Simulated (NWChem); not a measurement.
# PN$_{2}$H$_{7}$: single-point calculation

System: PN$_{2}$H$_{7}$.
Method: PBE/6-31G*, RKS, dispersion D3(0) (NWChem 7.3.0).

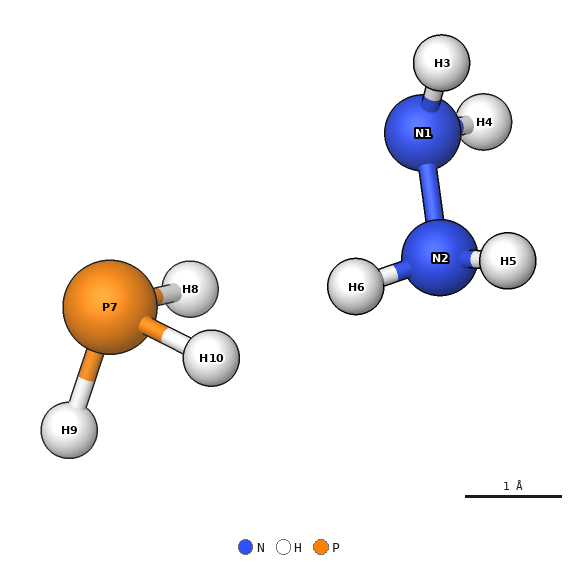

The structure as given in the input (ball-and-stick view, seen at a tilt; atoms are numbered from 1 in the order of the input). Bond lengths as drawn: H–N 1.01 Å, H–P 1.42 Å and N–N 1.42 Å.

## Results in brief

```tsv
quantity	value
outcome	converged
total energy	−454.662770 hartree
dispersion energy	−0.001779 hartree
hardware	1 thread of Intel Xeon (Granite Rapids), 16 GiB of memory available, shared host
wall time	8.7 s
peak memory	0.12 GiB
```

## Input
```
start geom
title "H7N2P PBE"
memory 2200 mb
geometry units bohr noautosym nocenter noautoz
   N     -0.25533979    -1.32598303     0.37019735
   N      0.84523670     1.10325991     0.16988638
   H     -2.03376105    -1.39382420    -0.34109557
   H      0.82898506    -2.55524987    -0.60981462
   H      0.19630475     2.08761824    -1.34113863
   H      0.41853654     2.08421674     1.75196509
   P      2.68093556    -0.47241263     7.18010890
   H      4.19496523    -2.28619067     5.90873895
   H      4.79559578     0.67338501     8.36910568
   H      2.73362112     1.23589978     5.11203042
end
basis spherical bse
   * library 6-31G*
end
dft
   xc xpbe96 cpbe96
   disp vdw 3
   grid fine
   convergence energy 1e-08
   maxiter 100
   mulliken
   print low
end
task dft energy
```

Run as:
```bash
nwchem geom.nw > geom.out
```

## Output
```
Northwest Computational Chemistry Package (NWChem) 7.3.0
             --------------------------------------------------------

           Job information
           ---------------

    nwchem branch   = 7.3.0
    use scalapack   = T
    input           = geom.nw
    prefix          = geom.
    data base       = ./geom.db
    status          = startup
    nproc           =        1

           Memory information
           ------------------

    heap     =     72089594 doubles =      550.0 Mbytes
    stack    =     72089599 doubles =      550.0 Mbytes
    global   =    144179200 doubles =     1100.0 Mbytes (distinct from heap & stack)
    total    =    288358393 doubles =     2200.0 Mbytes
    verify   = yes
    hardfail = no

           Directory information
           ---------------------

  0 permanent = .
  0 scratch   = .

                                NWChem Input Module
                                -------------------

                                     H7N2P PBE
                                     ---------

                             Geometry "geometry" -> ""
                             -------------------------

 Output coordinates in a.u. (scale by  1.000000000 to convert to a.u.)

  No.       Tag          Charge          X              Y              Z
 ---- ---------------- ---------- -------------- -------------- --------------
    1 N                    7.0000    -0.25533979    -1.32598303     0.37019735
    2 N                    7.0000     0.84523670     1.10325991     0.16988638
    3 H                    1.0000    -2.03376105    -1.39382420    -0.34109557
    4 H                    1.0000     0.82898506    -2.55524987    -0.60981462
    5 H                    1.0000     0.19630475     2.08761824    -1.34113863
    6 H                    1.0000     0.41853654     2.08421674     1.75196509
    7 P                   15.0000     2.68093556    -0.47241263     7.18010890
    8 H                    1.0000     4.19496523    -2.28619067     5.90873895
    9 H                    1.0000     4.79559578     0.67338501     8.36910568
   10 H                    1.0000     2.73362112     1.23589978     5.11203042

      Atomic Mass
      -----------

      N                 14.003070
      H                  1.007825
      P                 30.973760

 Effective nuclear repulsion energy (a.u.)     102.4745429040

            Nuclear Dipole moment (a.u.)
            ----------------------------
        X                 Y               Z
 ---------------- ---------------- ----------------
    55.4775592000    -8.7993962600   130.3320109300

            XYZ format geometry
            -------------------
    10
 geometry
 N                    -0.13512001    -0.70168005     0.19590002
 N                     0.44728003     0.58382004     0.08990001
 H                    -1.07622008    -0.73758006    -0.18050002
 H                     0.43868003    -1.35218010    -0.32270002
 H                     0.10388001     1.10472008    -0.70970005
 H                     0.22148001     1.10292008     0.92710007
 P                     1.41869010    -0.24999002     3.79955028
 H                     2.21988016    -1.20980009     3.12677022
 H                     2.53772018     0.35634003     4.42874032
 H                     1.44657010     0.65401005     2.70517019

 ==============================================================================
                                internuclear distances
 ------------------------------------------------------------------------------
       center one      |      center two      | atomic units |       a.u.
 ------------------------------------------------------------------------------
    2 N                |   1 N                |     2.67444  |     2.67444
    3 H                |   1 N                |     1.91659  |     1.91659
    4 H                |   1 N                |     1.90979  |     1.90979
    5 H                |   2 N                |     1.91658  |     1.91658
    6 H                |   2 N                |     1.90980  |     1.90980
    8 H                |   7 P                |     2.68299  |     2.68299
    9 H                |   7 P                |     2.68297  |     2.68297
   10 H                |   7 P                |     2.68292  |     2.68292
 ------------------------------------------------------------------------------
                         number of included internuclear distances:          8
 ==============================================================================

 ==============================================================================
                                 internuclear angles
 ------------------------------------------------------------------------------
        center 1       |       center 2       |       center 3       |  degrees
 ------------------------------------------------------------------------------
    2 N                |   1 N                |   3 H                |   112.72
    2 N                |   1 N                |   4 H                |   108.21
    3 H                |   1 N                |   4 H                |   108.28
    1 N                |   2 N                |   5 H                |   112.72
    1 N                |   2 N                |   6 H                |   108.21
    5 H                |   2 N                |   6 H                |   108.28
    8 H                |   7 P                |   9 H                |    93.09
    8 H                |   7 P                |  10 H                |    93.10
    9 H                |   7 P                |  10 H                |    93.11
 ------------------------------------------------------------------------------
                            number of included internuclear angles:          9
 ==============================================================================

 Summary of "ao basis" -> "" (spherical)
 ------------------------------------------------------------------------------
       Tag                 Description            Shells   Functions and Types
 ---------------- ------------------------------  ------  ---------------------
 *                           6-31G*                   on all atoms

  pbe96 is a nonlocal functional; adding pw91lda local functional.

                                 NWChem DFT Module
                                 -----------------

                                     H7N2P PBE

                      Basis "ao basis" -> "ao basis" (spherical)
                      -----
  [basis functions not shown]

 Summary of "ao basis" -> "ao basis" (spherical)
 ------------------------------------------------------------------------------
       Tag                 Description            Shells   Functions and Types
 ---------------- ------------------------------  ------  ---------------------
 N                           6-31G*                  6       14   3s2p1d
 H                           6-31G*                  2        2   2s
 P                           6-31G*                  8       18   4s3p1d

  Caching 1-el integrals
   Time after variat. SCF:      0.1

     ---------------------------------------------
      Total Density - Mulliken Population Analysis
     ---------------------------------------------

    Atom       Charge   Shell Charges
 -----------   ------   -------------------------------------------------------
    1 N    7     7.79   2.00  0.82  2.48  0.82  1.63  0.04
    2 N    7     7.79   2.00  0.82  2.48  0.82  1.64  0.04
    3 H    1     0.61   0.43  0.17
    4 H    1     0.60   0.43  0.17
    5 H    1     0.60   0.43  0.17
    6 H    1     0.60   0.43  0.17
    7 P   15    15.29   2.00  2.00  5.98  1.21  2.33  0.56  1.15  0.07
    8 H    1     0.90   0.44  0.46
    9 H    1     0.90   0.44  0.46
   10 H    1     0.91   0.44  0.47
   Time prior to 1st pass:      0.1

           Memory utilization after 1st SCF pass:
           Heap Space remaining (MW):       36.20            36196466
          Stack Space remaining (MW):       72.09            72089036

   convergence    iter        energy       DeltaE   RMS-Dens  Diis-err    time
 ---------------- ----- ----------------- --------- --------- ---------  ------
 d= 0,ls=0.0,diis     1   -454.6229346382 -5.57D+02  1.20D-02  3.74D-01     0.9
 d= 0,ls=0.0,diis     2   -454.6502109116 -2.73D-02  5.95D-03  9.86D-02     1.5
 d= 0,ls=0.0,diis     3   -454.6575906334 -7.38D-03  2.42D-03  4.57D-02     2.4
 d= 0,ls=0.0,diis     4   -454.6626110929 -5.02D-03  4.97D-04  1.27D-03     3.1
 d= 0,ls=0.0,diis     5   -454.6627673401 -1.56D-04  8.48D-05  1.52D-05     3.9
  Resetting Diis
 d= 0,ls=0.0,diis     6   -454.6627693339 -1.99D-06  2.67D-05  3.67D-06     4.6
 d= 0,ls=0.0,diis     7   -454.6627698109 -4.77D-07  1.36D-05  3.02D-07     5.5
 d= 0,ls=0.0,diis     8   -454.6627697445  6.64D-08  8.34D-06  9.48D-07     6.2
 d= 0,ls=0.0,diis     9   -454.6627698437 -9.92D-08  9.91D-07  2.45D-09     7.0
 d= 0,ls=0.0,diis    10   -454.6627698441 -3.77D-10  2.15D-07  1.04D-10     7.7

         Total DFT energy =     -454.662769844102
      One electron energy =     -828.795484686481
           Coulomb energy =      311.011192484994
    Exchange-Corr. energy =      -39.351241906982
 Nuclear repulsion energy =      102.474542903999

    Dispersion correction =       -0.001778639632

 Numeric. integr. density =       35.999996537038

     Total iterative time =      7.5s

     ---------------------------------------------
      Total Density - Mulliken Population Analysis
     ---------------------------------------------

    Atom       Charge   Shell Charges
 -----------   ------   -------------------------------------------------------
    1 N    7     7.61   2.00  0.79  2.48  0.84  1.46  0.05
    2 N    7     7.61   2.00  0.79  2.48  0.85  1.46  0.05
    3 H    1     0.70   0.52  0.18
    4 H    1     0.68   0.52  0.16
    5 H    1     0.71   0.52  0.19
    6 H    1     0.68   0.52  0.16
    7 P   15    15.17   2.00  2.00  5.97  1.25  2.42  0.55  0.90  0.09
    8 H    1     0.94   0.50  0.44
    9 H    1     0.95   0.50  0.45
   10 H    1     0.95   0.50  0.45

     -------------------------------------------
      Total Density - Lowdin Population Analysis
     -------------------------------------------

    Atom       Charge   Shell Charges
 -----------   ------   -------------------------------------------------------
    1 N    7     7.43   1.99  0.71  2.32  0.57  1.75  0.09
    2 N    7     7.43   1.99  0.71  2.32  0.57  1.75  0.09
    3 H    1     0.79   0.49  0.30
    4 H    1     0.77   0.49  0.28
    5 H    1     0.79   0.49  0.30
    6 H    1     0.78   0.49  0.29
    7 P   15    15.14   2.00  1.99  5.89  1.00  2.18  0.56  1.42  0.10
    8 H    1     0.95   0.49  0.46
    9 H    1     0.96   0.49  0.47
   10 H    1     0.96   0.49  0.47

 Task  times  cpu:        7.7s     wall:        7.7s
 Total times  cpu:        7.7s     wall:        7.7s
```

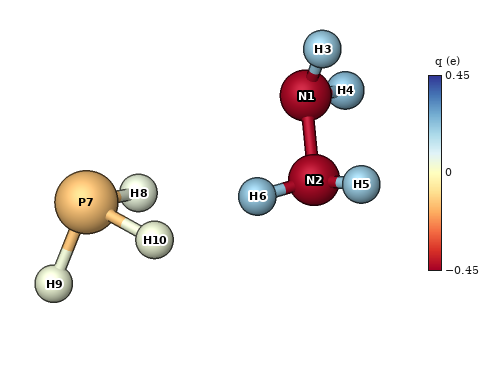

Löwdin charges, as the colour of each atom (ball-and-stick view, seen at a tilt; atoms are numbered from 1 in the order of the input). By element: N −0.43, H +0.04 to +0.23 and P −0.14 e.
